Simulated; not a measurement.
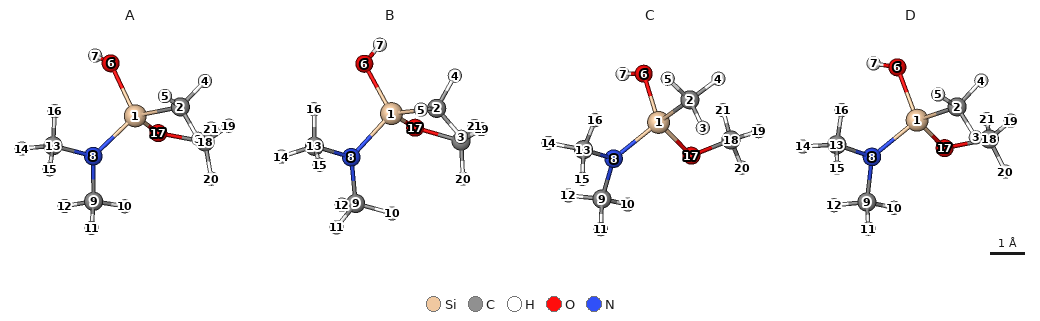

4 geometries from one relaxation of C$_{4}$H$_{13}$NO$_{2}$Si, in shuffled order. Style: ball-and-stick. Shown at a tilt.

The run prepares the start of a later molecular dynamics calculation, from a guessed geometry.

Theory: RKS B3LYP-D4/6-31G. (no spin polarisation; force threshold 0.02 eV/Å; at most 40 steps)

Q: Put them in the order of the run, from the start to the converged end.

A: B, A, D, C. They are steps 0, 5, 11, 24, at +16.4 kcal/mol, +2.81 kcal/mol, +0.86 kcal/mol relative to the last. After 23 accepted moves (24 points after the start) the energy has fallen by 16.4 kcal/mol. Largest force component: 2.9 eV/Å at the start, 0.0066 eV/Å at the end. The line search rejected the trial step at point 10 of the run, counted from 0. H10 moves most after the best rigid fit: 1.25 Å. Largest moves by element: H 1.25 Å, O 1.09 Å, C 0.49 Å, Si 0.35 Å, N 0.08 Å. Near-neighbour distances that change, for instance: Si1–N8 1.819 → 1.751 Å, Si1–O17 1.679 → 1.726 Å, O6–H7 1.010 → 0.971 Å, O17–C18 1.420 → 1.447 Å. Bond angles that change, for instance: Si1–O6–H7 109.5° → 122.5°, N8–Si1–O17 109.5° → 102.7°, C2–Si1–O6 109.4° → 103.1°. Among other motions, groups turn about Si1–O6 by about 100°, O17–C18 by about 85°, Si1–O17 by about 75°. Cost: 5.5 min on 2 threads of Intel(R) Xeon(R) Processor @ 2.50GHz (Skylake/Cascade Lake) (shared host), peak memory 0.33 GiB.

Limits of the set-up: the basis has no polarisation functions, which atoms past neon need.
